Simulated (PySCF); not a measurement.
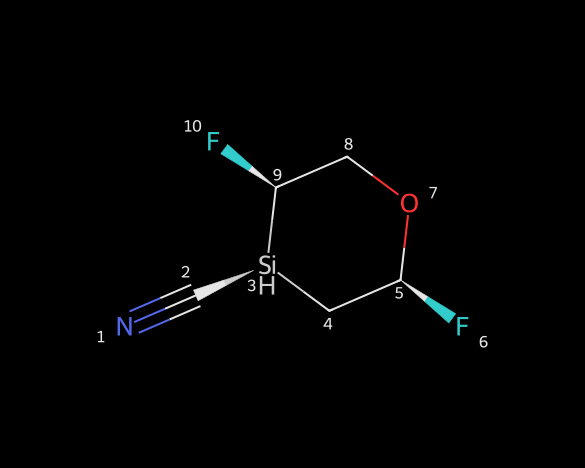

A structural formula, with wedges where it has stereocentres; small numbers name the atoms. The configuration is that of a computed structure (PBE0-D3(BJ)/def2-SVP).

Question: Assign CIP descriptors.

Answer: Si3: S; C5: S; C9: R.

Question: Give a SMILES with the stereochemistry.

Answer: N#C[Si@@H]1C[C@H](F)OC[C@@H]1F

Run time: the PBE0-D3(BJ)/def2-SVP geometry optimisation behind this (17 atoms in its input) took 4 min (wall time) on one thread of Arm Neoverse N1, with a peak memory of 0.87 GiB. The host was shared with other jobs, which can slow a run.
